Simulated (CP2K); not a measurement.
# GaF (SMILES [F][Ga]): a chain of runs, part 2 of 3

CP2K 2026.2. The steps go on from the part before.

### 3 The excited states at revPBE/cc-pVDZ (dipole form LENGTH) (run 5)

molecule.inp reads:

```
&GLOBAL
    PROJECT molecule
    RUN_TYPE ENERGY
    PRINT_LEVEL MEDIUM
&END GLOBAL
&FORCE_EVAL
    METHOD QUICKSTEP
    &DFT
        BASIS_SET_FILE_NAME ./cc_pvdz.basis
        POTENTIAL_FILE_NAME POTENTIAL
        &QS
            METHOD GAPW
            EPS_DEFAULT 1.0E-12
        &END QS
        &MGRID
            CUTOFF 280
            REL_CUTOFF 50
            NGRIDS 4
        &END MGRID
        &POISSON
            PERIODIC NONE
            POISSON_SOLVER WAVELET
        &END POISSON
        &SCF
            SCF_GUESS ATOMIC
            EPS_SCF 1.0E-06
            MAX_SCF 50
            &OT
                MINIMIZER DIIS
                PRECONDITIONER FULL_ALL
            &END OT
            &OUTER_SCF
                EPS_SCF 1.0E-06
                MAX_SCF 10
            &END OUTER_SCF
        &END SCF
        &XC
            &XC_FUNCTIONAL
                &GGA_X_PBE_R
                &END GGA_X_PBE_R
                &GGA_C_PBE
                &END GGA_C_PBE
            &END XC_FUNCTIONAL
        &END XC
        &PRINT
            &MOMENTS
                PERIODIC F
                REFERENCE COM
                MAX_MOMENT 1
            &END MOMENTS
            &MO_CUBES
                NLUMO 3
                NHOMO -1
                WRITE_CUBE F
            &END MO_CUBES
            &HIRSHFELD OFF
            &END HIRSHFELD
        &END PRINT
    &END DFT
    &SUBSYS
        &CELL
            ABC 8.8 8.8 8.8
            PERIODIC NONE
        &END CELL
        &COORD
            UNIT bohr
            F      0.0000000     0.0000000     0.0119053
            Ga     0.0000000     0.0000000     3.3879955
        &END COORD
        &TOPOLOGY
            &CENTER_COORDINATES
            &END CENTER_COORDINATES
        &END TOPOLOGY
        &KIND F
            BASIS_SET cc-pVDZ
            POTENTIAL ALL
        &END KIND
        &KIND Ga
            BASIS_SET cc-pVDZ
            POTENTIAL ALL
        &END KIND
    &END SUBSYS
    &PROPERTIES
        &TDDFPT
            NSTATES 4
            MAX_ITER 50
            CONVERGENCE [eV] 1.0E-04
            &DIPOLE_MOMENTS
                DIPOLE_FORM LENGTH
            &END DIPOLE_MOMENTS
        &END TDDFPT
    &END PROPERTIES
&END FORCE_EVAL
```

On the command line:

```bash
$ OMP_NUM_THREADS=2 cp2k.psmp -i molecule.inp > molecule.out 2>&1
```

Output:

```text
CP2K| version string:                                       CP2K version 2026.2
 CP2K| Input file name                                              molecule.inp

 GLOBAL| Basis set file name                                     ./cc_pvdz.basis
 GLOBAL| Potential file name                                           POTENTIAL
 GLOBAL| Coordinate file name                                      __STD_INPUT__
 GLOBAL| Method name                                                        CP2K
 GLOBAL| Project name                                                   molecule
 GLOBAL| Run type                                                         ENERGY
 GLOBAL| FFT library                                                       FFTW3
 GLOBAL| Diagonalization library                                       ScaLAPACK
 GLOBAL| Global print level                                               MEDIUM
 GLOBAL| Total number of message passing processes                             1
 GLOBAL| Number of threads for this process                                    2
 GLOBAL| CPU model name                                                  UNKNOWN

 CELL| Volume [angstrom^3]:                                           681.472000
 CELL| Vector a [angstrom]:       8.800     0.000     0.000   |a| =     8.800000
 CELL| Vector b [angstrom]:       0.000     8.800     0.000   |b| =     8.800000
 CELL| Vector c [angstrom]:       0.000     0.000     8.800   |c| =     8.800000
 CELL| Angle (b,c), alpha [degree]:                                    90.000000
 CELL| Angle (a,c), beta  [degree]:                                    90.000000
 CELL| Angle (a,b), gamma [degree]:                                    90.000000
 CELL| Numerically orthorhombic:                                             YES
 CELL| Periodicity                                                          NONE

 GENERATE|  Preliminary Number of Bonds generated:                             0
 GENERATE|  Achieved consistency in connectivity generation.

 DFT| Spin restricted Kohn-Sham (RKS) calculation                            RKS
 DFT| Multiplicity                                                             1
 DFT| Number of spin states                                                    1
 DFT| Charge                                                                   0
 DFT| Self-interaction correction (SIC)                                       NO
 DFT| Cutoffs: density                                              1.000000E-10
 DFT|          gradient                                             1.000000E-10
 DFT|          tau                                                  1.000000E-10
 DFT|          cutoff_smoothing_range                               0.000000E+00
 DFT| XC density smoothing                                                  NONE
 DFT| XC derivatives                                                          PW

 FUNCTIONAL| GGA_X_PBE_R:
 FUNCTIONAL| {scale=1.000, spin-unpolarized}
 FUNCTIONAL| GGA_C_PBE:
 FUNCTIONAL| {scale=1.000, spin-unpolarized}

 QS| Method:                                                                GAPW
 QS| Density plane wave grid type                        NON-SPHERICAL FULLSPACE
 QS| Number of grid levels:                                                    4
 QS| Density cutoff [a.u.]:                                                140.0
 QS| Multi grid cutoff [a.u.]: 1) grid level                               140.0
 QS|                           2) grid level                                46.7
 QS|                           3) grid level                                15.6
 QS|                           4) grid level                                 5.2
 QS| Grid level progression factor:                                          3.0
 QS| Relative density cutoff [a.u.]:                                        25.0
 QS| Interaction thresholds: eps_pgf_orb:                                1.0E-06
 QS|                         eps_filter_matrix:                          0.0E+00
 QS|                         eps_core_charge:                            1.0E-14
 QS|                         eps_rho_gspace:                             1.0E-12
 QS|                         eps_rho_rspace:                             1.0E-12
 QS|                         eps_gvg_rspace:                             1.0E-06
 QS|                         eps_ppl:                                    1.0E-02
 QS|                         eps_ppnl:                                   1.0E-08
 QS| GAPW|      One center basis from orbital basis primitives
 QS| GAPW|                   eps_fit:                                    1.0E-04
 QS| GAPW|                   eps_iso:                                    1.0E-12
 QS| GAPW|                   eps_svd:                                    1.0E-08
 QS| GAPW|                   eps_cpc:                                    1.0E-12
 QS| GAPW|   atom-r-grid: quadrature:                                     GC_LOG
 QS| GAPW|      atom-s-grid:  max l :                                          4
 QS| GAPW|      max_l_rho0 :                                                   2

 ATOMIC KIND INFORMATION

  1. Atomic kind: F                                     Number of atoms:       1

     Orbital Basis Set                                                   cc-pVDZ

       Number of orbital shell sets:                                           3
[... 148 lines left out ...]
  Step     Update method      Time    Convergence         Total energy    Change
[... 18 lines left out ...]
  Core Hamiltonian energy:                                  -1491.65295417927177
  Hartree energy:                                              72.60548547647235
  Exchange-correlation energy:                                -16.46842563031694
[... 4 lines left out ...]
  Total energy:                                             -2024.54931496184554
[... 1 line left out ...]
  outer SCF iter =    1 RMS gradient =   0.21E-04 energy =      -2024.5493149618
[... 12 lines left out ...]
  Step     Update method      Time    Convergence         Total energy    Change
[... 8 lines left out ...]
  *** SCF run converged in     6 steps ***
[... 10 lines left out ...]
  Core Hamiltonian energy:                                  -1491.65319969053257
  Hartree energy:                                              72.60638129735311
  Exchange-correlation energy:                                -16.46827801918023
[... 4 lines left out ...]
  Total energy:                                             -2024.54931722668880
[... 1 line left out ...]
  outer SCF iter =    2 RMS gradient =   0.12E-06 energy =      -2024.5493172267
  outer SCF loop converged in   2 iterations or   56 steps
[... 15 lines left out ...]
  Dipoles are based on the traditional operator.
  Dipole moment [Debye]
[... 14 lines left out ...]
 OT| Eigensolver reached convergence in 247 iterations
[... 21 lines left out ...]
 TDDFPT| Davidson iteration convergence                                0.367E-05
[... 22 lines left out ...]
          Step            Time         Convergence           Conv. states
[... 2 lines left out ...]
    State    Exc. energy (eV)      Convergence (eV)
[... 7 lines left out ...]
    State    Exc. energy (eV)      Convergence (eV)
[... 5 lines left out ...]
             2             1.3          6.6790E-02                      0

    State    Exc. energy (eV)      Convergence (eV)
        1       5.5682779            -2.5979E-03
        2       5.5682779            -2.5979E-03
        3       6.2620780            -9.6971E-04
        4       6.3729899            -8.9652E-04

             3             1.3          9.5473E-05                      0

    State    Exc. energy (eV)      Convergence (eV)
        1       5.5682670            -1.0907E-05
        2       5.5682670            -1.0907E-05
        3       6.2620780            -6.5392E-08
        4       6.3729896            -3.0489E-07

             4             1.3          4.0083E-07                      4

 -------------------------------------------------------------------------------
 -  TDDFPT run converged in 4 iteration(s)
 -------------------------------------------------------------------------------

 R-TDDFPT states of multiplicity 1
 Transition dipoles calculated using length formulation

         State    Excitation        Transition dipole (a.u.)        Oscillator
         number   energy (eV)       x           y           z     strength (a.u.)
         ------------------------------------------------------------------------
 TDDFPT|      1       5.56827   1.3029E+00  2.3823E-01  1.4863E-06   2.39330E-01
 TDDFPT|      2       5.56827   2.3823E-01 -1.3029E+00  1.8125E-07   2.39330E-01
 TDDFPT|      3       6.26208   1.4301E-07 -1.3972E-08 -1.9938E-05   6.09920E-11
 TDDFPT|      4       6.37299   5.8202E-06 -5.6560E-06 -2.6032E-05   1.16094E-10

 TDDFPT : CheckSum E =   0.43767168E+00

 TDDFPT : CheckSum F =   0.33846434E+00

 -------------------------------------------------------------------------------
 -                            Excitation analysis                              -
 -------------------------------------------------------------------------------
        State             Occupied              Virtual             Excitation
        number             orbital              orbital             amplitude
 -------------------------------------------------------------------------------
             1   5.56827 eV
                                20                   21               0.824951
                                20                   22              -0.503286
                                17                   21              -0.194797
                                17                   22               0.118842
                                20                   26              -0.058514
                                20                   25               0.052516
             2   5.56827 eV
                                20                   22               0.824951
                                20                   21               0.503286
                                17                   22              -0.194797
                                17                   21              -0.118842
                                20                   25              -0.058514
                                20                   26              -0.052516
             3   6.26208 eV
                                18                   21              -0.587010
                                19                   22              -0.586968
                                19                   21               0.394304
                                18                   22              -0.394224
             4   6.37299 eV
                                19                   22              -0.592127
                                18                   21               0.592113
                                18                   22               0.386481
                                19                   21               0.386447
 -------------------------------------------------------------------------------

 -------------------------------------------------------------------------------
 -                            Natural Orbital analysis                         -
 -------------------------------------------------------------------------------
   STATE NR.      1             5.56827 eV
     Particle-Hole state: 1   Spin:1     Eigenvalue: 0.99182   Sum Eigv: 0.99182
   STATE NR.      2             5.56827 eV
     Particle-Hole state: 1   Spin:1     Eigenvalue: 0.99182   Sum Eigv: 0.99182
   STATE NR.      3             6.26208 eV
     Particle-Hole state: 1   Spin:1     Eigenvalue: 0.50006   Sum Eigv: 0.50006
     Particle-Hole state: 2   Spin:1     Eigenvalue: 0.49994   Sum Eigv: 1.00000
   STATE NR.      4             6.37299 eV
     Particle-Hole state: 1   Spin:1     Eigenvalue: 0.50001   Sum Eigv: 0.50001
     Particle-Hole state: 2   Spin:1     Eigenvalue: 0.49996   Sum Eigv: 0.99997
 -------------------------------------------------------------------------------

 ENERGY| Total FORCE_EVAL ( QS ) energy [hartree]          -2024.549317226688800

 MEMORY| Estimated peak process memory [MiB]                                 555

 -------------------------------------------------------------------------------
 ----                             MULTIGRID INFO                            ----
 -------------------------------------------------------------------------------
 count for grid        1:          99621          cutoff [a.u.]          140.00
 count for grid        2:           3674          cutoff [a.u.]           46.67
 count for grid        3:           2143          cutoff [a.u.]           15.56
 count for grid        4:            392          cutoff [a.u.]            5.19
 total gridlevel count  :         105830

 -------------------------------------------------------------------------------
 -                                                                             -
 -                                T I M I N G                                  -
 -                                                                             -
 -------------------------------------------------------------------------------
 SUBROUTINE                       CALLS  ASD         SELF TIME        TOTAL TIME
                                MAXIMUM       AVERAGE  MAXIMUM  AVERAGE  MAXIMUM
 CP2K                                 1  1.0    0.043    0.043   30.229   30.229
 qs_energies                          1  2.0    0.000    0.000   29.978   29.978
 scf_env_do_scf                       1  3.0    0.000    0.000   23.590   23.590
 scf_env_do_scf_inner_loop           56  4.0    0.004    0.004   22.578   22.578
 qs_ks_update_qs_env                 58  5.0    0.000    0.000   21.094   21.094
 rebuild_ks_matrix                   56  6.0    0.000    0.000   21.092   21.092
 qs_ks_build_kohn_sham_matrix        56  7.0    0.008    0.008   21.092   21.092
 fft_wrap_pw1pw2                   1455 10.4    0.026    0.026   12.272   12.272
 fft_wrap_pw1pw2_140               1017 11.7    0.134    0.134   11.936   11.936
 qs_vxc_create                       56  8.0    0.001    0.001   10.362   10.362
 xc_vxc_pw_create                    56  9.0    0.167    0.167   10.361   10.361
 fft3d_s                           1456 12.4    8.062    8.062    8.068    8.068
 pw_poisson_solve                    72  8.4    0.322    0.322    7.499    7.499
 xc_rho_set_and_dset_create          57 10.0    0.109    0.109    7.206    7.206
 xc_pw_derive                       435 11.0    0.004    0.004    5.542    5.542
 -------------------------------------------------------------------------------

 -------------------------------------------------------------------------------
```

It took 31 s on 2 threads of Arm Neoverse V1, shared host; peak memory 0.54 GiB.

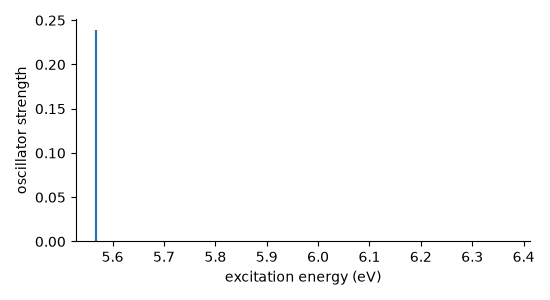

Vertical excitations as sticks.

The roots found:

```tsv
excited state	energy (eV)	strength
1	5.568	0.2393
2	5.568	0.2393
3	6.262	0.0000
4	6.373	0.0000
```

[end of part 2 of 3]
